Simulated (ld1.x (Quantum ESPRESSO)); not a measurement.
# A TM potential for calcium, from input to tests

Aim: build the potential from the settings below, then test how well it stands in for the atom: other configurations, scattering, ghost states and the plane-wave cutoff that it needs.

Method: ld1.x (Quantum ESPRESSO) 7.5, PBE, scalar-relativistic.

### Step 1. The design

The settings as typed:

| Quantity | Value |
| --- | --- |
| element | calcium (Ca, Z = 20) |
| type | norm-conserving Troullier–Martins (Kleinman–Bylander form) |
| frozen core | [Ne] |
| valence charge | 10 |
| reference configuration | 3s2 3p6 3d0 4s2 4p0 |
| partial waves | 3p (bound): rc 1.40 bohr; 3d (bound, empty): rc 2.50 bohr; 3s (bound): rc 1.10 bohr |
| occupied shells without a wave | 4s |
| local potential | the s channel |
| core correction | not asked for |

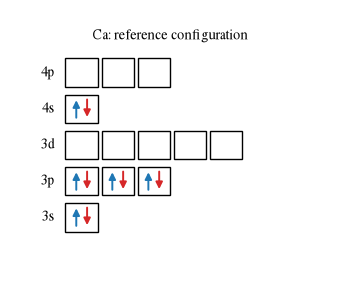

The outer shells as boxes. The arrows follow Hund's rule for the drawing; the calculation itself is spin-unpolarised.

### Step 2. The generation run

Contents of Ca.in:

```
 &input
   title='Ca', zed=20., rel=1, dft='PBE', iswitch=3,
   config='[Ar] 3d0 4s2 4p0',
   nld=3, rlderiv=2.70, eminld=-5.0, emaxld=5.0, deld=0.02
 /
 &inputp
   pseudotype=2, tm=.true., lloc=0,
   nlcc=.false.,
   file_pseudopw='Ca.UPF', file_wfcaegen='ae.wfc', file_wfcncgen='nc.wfc', file_beta='beta', file_chi='chi'
 /
3
3P  2  1   6.00   0.00  1.40  1.40  0.0
3D  3  2   0.00   0.00  2.50  2.50  0.0
3S  1  0   2.00   0.00  1.10  1.10  0.0
 &test
   configts(1)='3s2 3p6 3d0 4s2 4p0'
 /
```

The run is started by

```
$ ld1.x < Ca.in > Ca.out
```

Output in Ca.out (without the banner and most projector matrices):

```text
     Program LD1 v.7.5
     --------------------------- All-electron run ----------------------------

     Ca
     scalar relativistic calculation

     atomic number is 20.00
     dft =PBE   lsd =0 sic =0 latt =0  beta=0.20 tr2=1.0E-14
     Exchange-correlation= PBE
                           (   1   4   3   4   0   0   0)
     mesh =1169 r(mesh) =  99.90979 a.u. xmin = -7.00 dx = 0.01250
     1 Ry =  13.60569312 eV, c = 137.03599908

     n l     nl                  e(Ry)          e(Ha)          e(eV)
     1 0     1S 1( 2.00)      -290.2763      -145.1381     -3949.4098
     2 0     2S 1( 2.00)       -30.4557       -15.2279      -414.3711
     2 1     2P 1( 6.00)       -24.6029       -12.3014      -334.7390
     3 0     3S 1( 2.00)        -3.4612        -1.7306       -47.0917
     3 1     3P 1( 6.00)        -2.0586        -1.0293       -28.0081
     3 2     3D 1( 0.00)        -0.1431        -0.0715        -1.9466
     4 0     4S 1( 2.00)        -0.2768        -0.1384        -3.7662
     4 1     4P 1( 0.00)        -0.1031        -0.0515        -1.4026

     final scf error:  2.2E-15 reached in  24 iterations

     Etot =   -1360.652303 Ry,    -680.326152 Ha,  -18512.617684 eV

     Ekin =    1369.896479 Ry,     684.948239 Ha,   18638.391102 eV
     Encl =   -3231.492647 Ry,   -1615.746324 Ha,  -43966.697284 eV
     Eh   =     572.906199 Ry,     286.453100 Ha,    7794.785934 eV
     Exc  =     -71.962334 Ry,     -35.981167 Ha,    -979.097437 eV

     normalization and overlap integrals

     s(1S/1S) =  1.000000  <r> =   0.0768  <r2> =    0.0079  r(max) =   0.0500
     s(2S/2S) =  1.000000  <r> =   0.3643  <r2> =    0.1572  r(max) =   0.2987
     s(2P/2P) =  1.000000  <r> =   0.3278  <r2> =    0.1330  r(max) =   0.2477
     s(3S/3S) =  1.000000  <r> =   1.1560  <r2> =    1.5427  r(max) =   0.9918
     s(3P/3P) =  1.000000  <r> =   1.2711  <r2> =    1.9075  r(max) =   1.0427
     s(3D/3D) =  1.000000  <r> =   2.3741  <r2> =    7.9611  r(max) =   1.2735
     s(4S/4S) =  1.000000  <r> =   4.0202  <r2> =   18.5504  r(max) =   3.4187
     s(4P/4P) =  1.000000  <r> =   5.4077  <r2> =   34.0718  r(max) =   4.3897

     ------------------------ End of All-electron run ------------------------

     --------------------- Generating NC pseudopotential ---------------------

      Generating local pot.: lloc=0, matching radius rcloc =   1.1000

      Wfc   3P  rcut= 1.390  Using Troullier-Martins method

      Wfc   3D  rcut= 2.470  Using Troullier-Martins method

     ------------------- End of pseudopotential generation -------------------

     [... the all-electron block is printed once more ...]


     Computing logarithmic derivative in   2.71295
     Computing logarithmic derivative in   2.71295
     Computing the partial wave expansion
       no projector for channel:   0
     R is outside the sphere for l=    1 j= 0.00
     R is outside the sphere for l=    2 j= 0.00

     ---------------------- Testing the pseudopotential ----------------------

     Ca
     scalar relativistic calculation

     atomic number is 20.00   valence charge is 10.00
     dft =PBE   lsd =0 sic =0 latt =0  beta=0.20 tr2=1.0E-14
     mesh =1169 r(mesh) =  99.90979 xmin = -7.00 dx = 0.01250

     n l     nl             e AE (Ry)        e PS (Ry)    De AE-PS (Ry)
     1 0     3S   1( 2.00)       -3.46117       -3.46123        0.00005
     2 1     3P   1( 6.00)       -2.05856       -2.05858        0.00002
     3 2     3D   1( 0.00)       -0.14307       -0.14307       -0.00000
     2 0     4S   1( 2.00)       -0.27681       -0.27849        0.00167
     3 1     4P   1( 0.00)       -0.10309       -0.10339        0.00030

     eps = 7.8E-15  iter = 17

     Etot =   -1360.652303 Ry,    -680.326152 Ha,  -18512.617684 eV
     Etotps =   -73.414729 Ry,     -36.707365 Ha,    -998.858277 eV

     Ekin =      25.805184 Ry,      12.902592 Ha,     351.097419 eV
     Encl =    -141.237453 Ry,     -70.618727 Ha,   -1921.633445 eV
     Ehrt =      56.511994 Ry,      28.255997 Ha,     768.884852 eV
     Ecxc =      -9.892215 Ry,      -4.946107 Ha,    -134.590437 eV
     Epseu=      -4.602240 Ry,      -2.301120 Ha,     -62.616667 eV

     ---------------------- End of pseudopotential test ----------------------
```

Wall time 1.6 s (1 thread of Neoverse-N1, shared host). This counts the later configuration tests of the new file too.

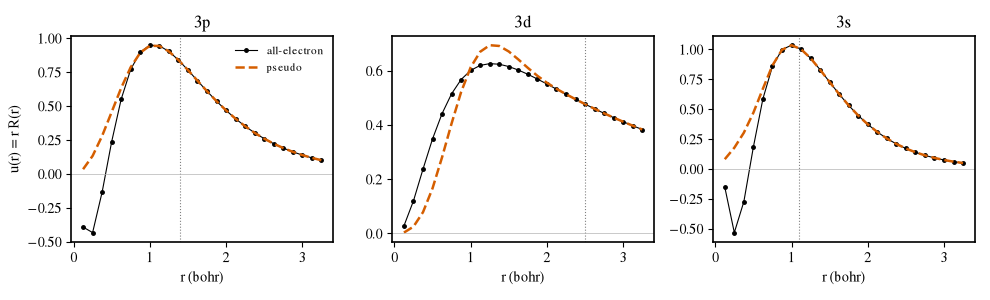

Bound waves of the atom and their pseudo partners (3p, 3d, 3s), with the matching radii dotted. The curves join 26 sampled radii, too few to resolve the innermost nodes.

### Step 3. Configuration tests

Contents of Ca.test.in:

```
 &input
   title='Ca', zed=20., rel=1, dft='PBE', iswitch=2,
   config='[Ar] 3d0 4s2 4p0'
 /
 &test
   file_pseudo='Ca.UPF', nconf=8,
   configts(1)='3s2 3p6 3d0 4s2 4p0',
   configts(2)='3s2 3p6 3d0 4s1 4p0',
   configts(3)='3s2 3p6 3d0 4s0 4p0',
   configts(4)='3s2 3p6 3d0 4s1.5 4p0',
   configts(5)='3s1 3p6 3d0 4s2 4p0',
   configts(6)='3s2 3p6 3d0 4s0 4p2',
   configts(7)='3s2 3p6 3d1 4s0 4p0',
   configts(8)='3s2 3p5 3d0 4s2 4p0'
 /
```

The run is started by

```
$ ld1.x < Ca.test.in > Ca.test.out
```

Ca.test.out, the pseudopotential blocks:

```text
     ---------------------- Testing the pseudopotential ----------------------

     Ca
     scalar relativistic calculation

     atomic number is 20.00   valence charge is 10.00
     dft =PBE   lsd =0 sic =0 latt =0  beta=0.20 tr2=1.0E-14
     mesh =1169 r(mesh) =  99.90979 xmin = -7.00 dx = 0.01250

     n l     nl             e AE (Ry)        e PS (Ry)    De AE-PS (Ry)
     1 0     3S   1( 2.00)       -3.46117       -3.46123        0.00005
     2 1     3P   1( 6.00)       -2.05856       -2.05858        0.00002
     3 2     3D   1( 0.00)       -0.14307       -0.14307       -0.00000
     2 0     4S   1( 2.00)       -0.27681       -0.27849        0.00167
     3 1     4P   1( 0.00)       -0.10309       -0.10339        0.00030

     eps = 7.2E-15  iter = 17

     Etot =   -1360.652303 Ry,    -680.326152 Ha,  -18512.617684 eV
     Etotps =   -73.414729 Ry,     -36.707365 Ha,    -998.858277 eV

     Ekin =      25.805184 Ry,      12.902592 Ha,     351.097419 eV
     Encl =    -141.237453 Ry,     -70.618727 Ha,   -1921.633445 eV
     Ehrt =      56.511994 Ry,      28.255997 Ha,     768.884852 eV
     Ecxc =      -9.892215 Ry,      -4.946107 Ha,    -134.590437 eV
     Epseu=      -4.602240 Ry,      -2.301120 Ha,     -62.616667 eV

     ---------------------- End of pseudopotential test ----------------------

     ---------------------- Testing the pseudopotential ----------------------

     Ca
     scalar relativistic calculation

     atomic number is 20.00   valence charge is 10.00
     dft =PBE   lsd =0 sic =0 latt =0  beta=0.20 tr2=1.0E-14
     mesh =1169 r(mesh) =  99.90979 xmin = -7.00 dx = 0.01250

     n l     nl             e AE (Ry)        e PS (Ry)    De AE-PS (Ry)
     1 0     3S   1( 2.00)       -3.96840       -3.97028        0.00188
     2 1     3P   1( 6.00)       -2.56374       -2.56554        0.00179
     3 2     3D   1( 0.00)       -0.61281       -0.61386        0.00105
     2 0     4S   1( 1.00)       -0.65894       -0.66209        0.00314
     3 1     4P   1( 0.00)       -0.43600       -0.43712        0.00112

     eps = 8.3E-15  iter = 19

     Etot =   -1360.188587 Ry,    -680.094293 Ha,  -18506.308498 eV
     Etotps =   -72.948636 Ry,     -36.474318 Ha,    -992.516750 eV
     dEtot_ae =       0.463717 Ry
     dEtot_ps =       0.466094 Ry,   Delta E=      -0.002377 Ry

     Ekin =      25.604405 Ry,      12.802202 Ha,     348.365675 eV
     Encl =    -136.126439 Ry,     -68.063219 Ha,   -1852.094555 eV
     Ehrt =      51.787541 Ry,      25.893771 Ha,     704.605396 eV
     Ecxc =      -9.587247 Ry,      -4.793623 Ha,    -130.441140 eV
     Epseu=      -4.626896 Ry,      -2.313448 Ha,     -62.952127 eV

     ---------------------- End of pseudopotential test ----------------------

     ---------------------- Testing the pseudopotential ----------------------

     Ca
     scalar relativistic calculation

     atomic number is 20.00   valence charge is 10.00
     dft =PBE   lsd =0 sic =0 latt =0  beta=0.20 tr2=1.0E-14
     mesh =1169 r(mesh) =  99.90979 xmin = -7.00 dx = 0.01250

     n l     nl             e AE (Ry)        e PS (Ry)    De AE-PS (Ry)
     1 0     3S   1( 2.00)       -4.57425       -4.57892        0.00467
     2 1     3P   1( 6.00)       -3.16483       -3.16928        0.00445
     3 2     3D   1( 0.00)       -1.17112       -1.17353        0.00241
     2 0     4S   1( 0.00)       -1.06864       -1.07450        0.00586  !
     3 1     4P   1( 0.00)       -0.78384       -0.78681        0.00297

     eps = 2.0E-15  iter = 11

     Etot =   -1359.319767 Ry,    -679.659883 Ha,  -18494.487606 eV
     Etotps =   -72.075497 Ry,     -36.037748 Ha,    -980.637091 eV
     dEtot_ae =       1.332536 Ry
     dEtot_ps =       1.339233 Ry,   Delta E=      -0.006696 Ry

     Ekin =      25.227006 Ry,      12.613503 Ha,     343.230907 eV
     Encl =    -129.998397 Ry,     -64.999198 Ha,   -1768.718290 eV
     Ehrt =      46.650803 Ry,      23.325402 Ha,     634.716516 eV
     Ecxc =      -9.272742 Ry,      -4.636371 Ha,    -126.162084 eV
     Epseu=      -4.682168 Ry,      -2.341084 Ha,     -63.704140 eV

     ---------------------- End of pseudopotential test ----------------------

     ---------------------- Testing the pseudopotential ----------------------

     Ca
     scalar relativistic calculation

     atomic number is 20.00   valence charge is 10.00
     dft =PBE   lsd =0 sic =0 latt =0  beta=0.20 tr2=1.0E-14
     mesh =1169 r(mesh) =  99.90979 xmin = -7.00 dx = 0.01250

     n l     nl             e AE (Ry)        e PS (Ry)    De AE-PS (Ry)
     1 0     3S   1( 2.00)       -3.70124       -3.70212        0.00088
     2 1     3P   1( 6.00)       -2.29785       -2.29868        0.00083
     3 2     3D   1( 0.00)       -0.36541       -0.36592        0.00051
     2 0     4S   1( 1.50)       -0.46168       -0.46402        0.00233
     3 1     4P   1( 0.00)       -0.26285       -0.26350        0.00065

     eps = 6.6E-15  iter = 18

     Etot =   -1360.468290 Ry,    -680.234145 Ha,  -18510.114061 eV
     Etotps =   -73.229711 Ry,     -36.614856 Ha,    -996.340982 eV
     dEtot_ae =       0.184013 Ry
     dEtot_ps =       0.185018 Ry,   Delta E=      -0.001005 Ry

     Ekin =      25.726171 Ry,      12.863085 Ha,     350.022386 eV
     Encl =    -138.820439 Ry,     -69.410220 Ha,   -1888.748294 eV
     Ehrt =      54.219902 Ry,      27.109951 Ha,     737.699349 eV
     Ecxc =      -9.743653 Ry,      -4.871826 Ha,    -132.569149 eV
     Epseu=      -4.611692 Ry,      -2.305846 Ha,     -62.745273 eV

     ---------------------- End of pseudopotential test ----------------------

     ---------------------- Testing the pseudopotential ----------------------

     Ca
     scalar relativistic calculation

     atomic number is 20.00   valence charge is 10.00
     dft =PBE   lsd =0 sic =0 latt =0  beta=0.20 tr2=1.0E-14
     mesh =1169 r(mesh) =  99.90979 xmin = -7.00 dx = 0.01250

     n l     nl             e AE (Ry)        e PS (Ry)    De AE-PS (Ry)
     1 0     3S   1( 1.00)       -4.53521       -4.53033       -0.00488
     2 1     3P   1( 6.00)       -3.09612       -3.09156       -0.00456
     3 2     3D   1( 0.00)       -1.02541       -0.99677       -0.02865  !
     2 0     4S   1( 2.00)       -0.80226       -0.80578        0.00352
     3 1     4P   1( 0.00)       -0.53608       -0.53675        0.00067

     eps = 3.3E-15  iter = 29

     Etot =   -1356.666513 Ry,    -678.333256 Ha,  -18458.388240 eV
     Etotps =   -69.430798 Ry,     -34.715399 Ha,    -944.654128 eV
     dEtot_ae =       3.985791 Ry
     dEtot_ps =       3.983931 Ry,   Delta E=       0.001859 Ry

     Ekin =      26.298765 Ry,      13.149382 Ha,     357.812923 eV
     Encl =    -129.143440 Ry,     -64.571720 Ha,   -1757.086009 eV
     Ehrt =      47.345530 Ry,      23.672765 Ha,     644.168758 eV
     Ecxc =      -8.828181 Ry,      -4.414091 Ha,    -120.113526 eV
     Epseu=      -5.103472 Ry,      -2.551736 Ha,     -69.436274 eV

     ---------------------- End of pseudopotential test ----------------------

     ---------------------- Testing the pseudopotential ----------------------

     Ca
     scalar relativistic calculation

     atomic number is 20.00   valence charge is 10.00
     dft =PBE   lsd =0 sic =0 latt =0  beta=0.20 tr2=1.0E-14
     mesh =1169 r(mesh) =  99.90979 xmin = -7.00 dx = 0.01250

     n l     nl             e AE (Ry)        e PS (Ry)    De AE-PS (Ry)
     1 0     3S   1( 2.00)       -3.65362       -3.65594        0.00232
     2 1     3P   1( 6.00)       -2.24807       -2.25025        0.00218
     3 2     3D   1( 0.00)       -0.29651       -0.29792        0.00141
     2 0     4S   1( 0.00)       -0.36535       -0.36808        0.00273
     3 1     4P   1( 2.00)       -0.17559       -0.17651        0.00092

     eps = 9.8E-15  iter = 27

     Etot =   -1360.288389 Ry,    -680.144195 Ha,  -18507.666380 eV
     Etotps =   -73.047627 Ry,     -36.523814 Ha,    -993.863601 eV
     dEtot_ae =       0.363914 Ry
     dEtot_ps =       0.367102 Ry,   Delta E=      -0.003188 Ry

     Ekin =      25.974063 Ry,      12.987032 Ha,     353.395133 eV
     Encl =    -139.293520 Ry,     -69.646760 Ha,   -1895.184889 eV
     Ehrt =      54.771483 Ry,      27.385741 Ha,     745.203986 eV
     Ecxc =      -9.767971 Ry,      -4.883985 Ha,    -132.900010 eV
     Epseu=      -4.731683 Ry,      -2.365841 Ha,     -64.377821 eV

     ---------------------- End of pseudopotential test ----------------------

     ---------------------- Testing the pseudopotential ----------------------

     Ca
     scalar relativistic calculation

     atomic number is 20.00   valence charge is 10.00
     dft =PBE   lsd =0 sic =0 latt =0  beta=0.20 tr2=1.0E-14
     mesh =1169 r(mesh) =  99.90979 xmin = -7.00 dx = 0.01250

     n l     nl             e AE (Ry)        e PS (Ry)    De AE-PS (Ry)
     1 0     3S   1( 2.00)       -3.68047       -3.68973        0.00926  !
     2 1     3P   1( 6.00)       -2.29163       -2.29876        0.00714  !
     3 2     3D   1( 1.00)       -0.41801       -0.42273        0.00473
     2 0     4S   1( 0.00)       -0.56393       -0.56558        0.00165
     3 1     4P   1( 0.00)       -0.36433       -0.36463        0.00030

     eps = 3.3E-15  iter = 24

     Etot =   -1360.087209 Ry,    -680.043605 Ha,  -18504.929187 eV
     Etotps =   -72.848805 Ry,     -36.424403 Ha,    -991.158487 eV
     dEtot_ae =       0.565094 Ry
     dEtot_ps =       0.565924 Ry,   Delta E=      -0.000830 Ry

     Ekin =      27.369112 Ry,      13.684556 Ha,     372.375735 eV
     Encl =    -139.446315 Ry,     -69.723158 Ha,   -1897.263772 eV
     Ehrt =      54.206090 Ry,      27.103045 Ha,     737.511428 eV
     Ecxc =      -9.954693 Ry,      -4.977347 Ha,    -135.440498 eV
     Epseu=      -5.022999 Ry,      -2.511499 Ha,     -68.341380 eV

     ---------------------- End of pseudopotential test ----------------------

     ---------------------- Testing the pseudopotential ----------------------

     Ca
     scalar relativistic calculation

     atomic number is 20.00   valence charge is 10.00
     dft =PBE   lsd =0 sic =0 latt =0  beta=0.20 tr2=1.0E-14
     mesh =1169 r(mesh) =  99.90979 xmin = -7.00 dx = 0.01250

     n l     nl             e AE (Ry)        e PS (Ry)    De AE-PS (Ry)
     1 0     3S   1( 2.00)       -4.50012       -4.49555       -0.00457
     2 1     3P   1( 5.00)       -3.06377       -3.05931       -0.00446
     3 2     3D   1( 0.00)       -0.99961       -0.97565       -0.02396  !
     2 0     4S   1( 2.00)       -0.79959       -0.80301        0.00342
     3 1     4P   1( 0.00)       -0.53490       -0.53555        0.00065

     eps = 4.8E-15  iter = 19

     Etot =   -1358.104252 Ry,    -679.052126 Ha,  -18477.949684 eV
     Etotps =   -70.868293 Ry,     -35.434146 Ha,    -964.212242 eV
     dEtot_ae =       2.548051 Ry
     dEtot_ps =       2.546437 Ry,   Delta E=       0.001614 Ry

     Ekin =      24.312643 Ry,      12.156321 Ha,     330.790357 eV
     Encl =    -129.679646 Ry,     -64.839823 Ha,   -1764.381463 eV
     Ehrt =      47.596856 Ry,      23.798428 Ha,     647.588212 eV
     Ecxc =      -8.886774 Ry,      -4.443387 Ha,    -120.910719 eV
     Epseu=      -4.211372 Ry,      -2.105686 Ha,     -57.298628 eV

     ---------------------- End of pseudopotential test ----------------------
```

Energies count from the reference configuration 3s2 3p6 3d0 4s2 4p0; the error is all-electron less pseudo.

```tsv
valence configuration	charge	ΔE all-electron (eV)	error AE − PS (meV)
3s2 3p6 3d0 4s1 4p0	+1	6.309	-32
3s2 3p6 3d0 4s0 4p0	+2	18.130	-91
3s2 3p6 3d0 4s1.5 4p0	+0.5	2.504	-14
3s1 3p6 3d0 4s2 4p0	+1	54.229	+25
3s2 3p6 3d0 4s0 4p2	0	4.951	-43
3s2 3p6 3d1 4s0 4p0	+1	7.688	-11
3s2 3p5 3d0 4s2 4p0	+1	34.668	+22
```

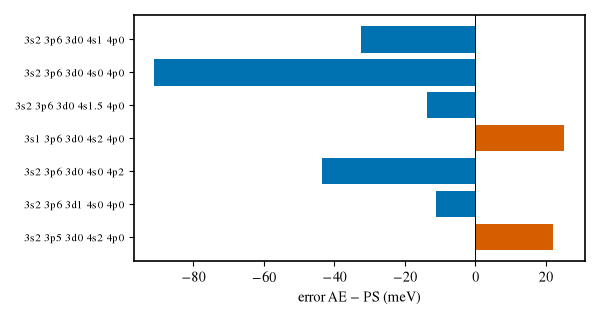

Error of the potential in each test configuration.

### Step 4. Scattering by logarithmic derivatives

Taken from the files of the generation run. The phase is arctan(r·u′/u) with u = r·R, unwrapped, with energies in Ry. A pole is an energy at which the radial function vanishes at the test radius. The pseudo phase is shifted by a multiple of π to meet the all-electron one at the reference energy. Levels narrower than the energy grid can be missing from the poles. The last column is the largest difference on the grid between −1 and +1 Ry.

| channel | radius (bohr) | reference (Ry) | poles AE | poles PS | window around the reference with phases within 0.05 rad (Ry) | largest difference near zero (rad) |
| --- | --- | --- | --- | --- | --- | --- |
| s | 2.71 | -3.46 | -3.41, 2.74 | -3.41, 2.67 | the whole range | 0.032 |
| p | 2.71 | -2.06 | -1.95, 3.58 | -1.95, 3.52 | the whole range | 0.025 |
| d | 2.71 | -0.14 | 0.29, 4.73 | 0.30 | below 1.4 | 0.021 |

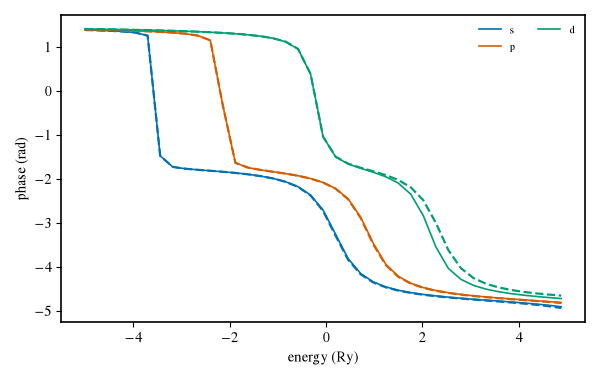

Phases by channel: all-electron solid, pseudo dashed.

### Step 5. Cutoff and ghost test in a Bessel basis

This step uses the generator's waves and projectors in a separate script. Basis: spherical Bessel functions vanishing at 20 bohr, q² up to the cutoff; potential fixed at the reference.

All-electron valence levels (Ry): 3p -2.0586, 4p -0.1031, 3d -0.1431, 3s -3.4612, 4s -0.2768. The lowest levels of each channel (Ry) by cutoff; the last column sums, over occupied levels, occupation times the distance from the level at 400 Ry. A positive value at high cutoff is not a bound level.

| cutoff (Ry) | p #1 | p #2 | d #1 | s #1 | s #2 | f #1 | Σ f·Δε (mRy) |
| --- | --- | --- | --- | --- | --- | --- | --- |
| 8 | -1.5057 | -0.0717 | 0.0103 | -2.9798 | -0.2409 | 0.0958 | 4355.4 |
| 21 | -2.0406 | -0.1020 | -0.0950 | -3.2632 | -0.2602 | 0.0958 | 540.5 |
| 40 | -2.0566 | -0.1033 | -0.1430 | -3.4421 | -0.2768 | 0.0958 | 53.4 |
| 70 | -2.0585 | -0.1034 | -0.1431 | -3.4503 | -0.2776 | 0.0958 | 24.0 |
| 90 | -2.0585 | -0.1034 | -0.1431 | -3.4576 | -0.2782 | 0.0958 | 8.1 |
| 110 | -2.0586 | -0.1034 | -0.1431 | -3.4604 | -0.2784 | 0.0958 | 2.0 |
| 160 | -2.0586 | -0.1034 | -0.1431 | -3.4609 | -0.2785 | 0.0958 | 0.8 |
| 200 | -2.0586 | -0.1034 | -0.1431 | -3.4612 | -0.2785 | 0.0958 | 0.1 |
| 400 | -2.0586 | -0.1034 | -0.1431 | -3.4612 | -0.2785 | 0.0958 | 0.0 |

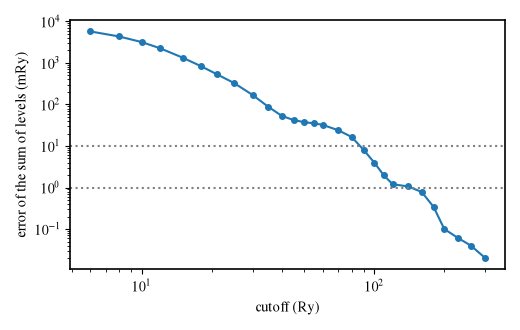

Occupation-weighted error of the valence levels against the cutoff; the dotted lines mark 10 and 1 mRy.

The sum stays within 10 mRy from 90 Ry and within 1 mRy from 160 Ry. The sum leaves out empty levels, which can need more. Ghost test: no level below the all-electron spectrum of its channel (p, d, s, f tested).

### Step 6. Summary of results

| quantity | value |
| --- | --- |
| cutoffs for 10 and 1 mRy, occupied levels | 90 Ry and 160 Ry |
| bound ghosts | none found |
| largest miss of a reference level | 23 meV (4s) |
| largest test error (AE − PS) | -91 meV, for 3s2 3p6 3d0 4s0 4p0 |
| largest phase difference near zero energy, channels read | 0.032 rad |

The worst unpolarised test, 3s2 3p6 3d0 4s0 4p0, is off by 91 meV on 18.1 eV; by total energies transferability rates as fair. By its cutoff, 90 Ry for the looser tolerance, it is hard. The slowest occupied level is 3s: taken alone it needs 110 Ry to come within 1 mRy, against 70 Ry for 4s. It is free of bound ghosts as far as tested. Of the channels read, s scatters worst near zero energy, by up to 0.03 rad.
